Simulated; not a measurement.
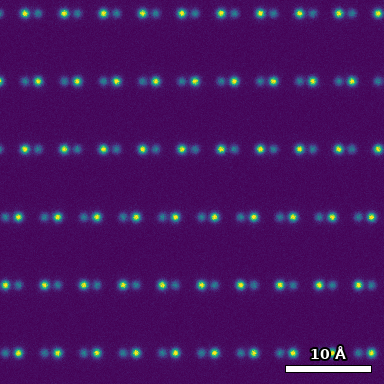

Dark-field STEM-like image of AcSb (P6_3/mmc, No. 194) along [100]. Simulated incoherent Z contrast: every atom adds Z^1.7 spread by a probe of 0.78 Å full width; channelling and multiple scattering are left out. The probe carries 15 % of its weight in a tail 2.5 times as wide. Shot noise was added.

One planar defect was built into the perfect crystal by geometry alone, without relaxation. Host structure: the geometry relaxed at fixed volume with DFT PBEsol, scalar-relativistic, plane waves, PAW; the starting structure was generated, so it need not be a known form of this composition.

Find the planar defect and say what kind it is.

A planar fault (a stacking fault or antiphase boundary) runs horizontally about 22 Å below the top edge. The part above it is shifted along the boundary by 1/2 of the 4.70 Å repeat of the rows (2.3 Å to the right, the same as to the left); both parts keep the same orientation.

Cost: the PBEsol fixed-volume relaxation behind this (4 atoms in its input) took 29 s of wall time on 4 threads of Arm Neoverse V1. The host was shared with other jobs. The program was a development build.
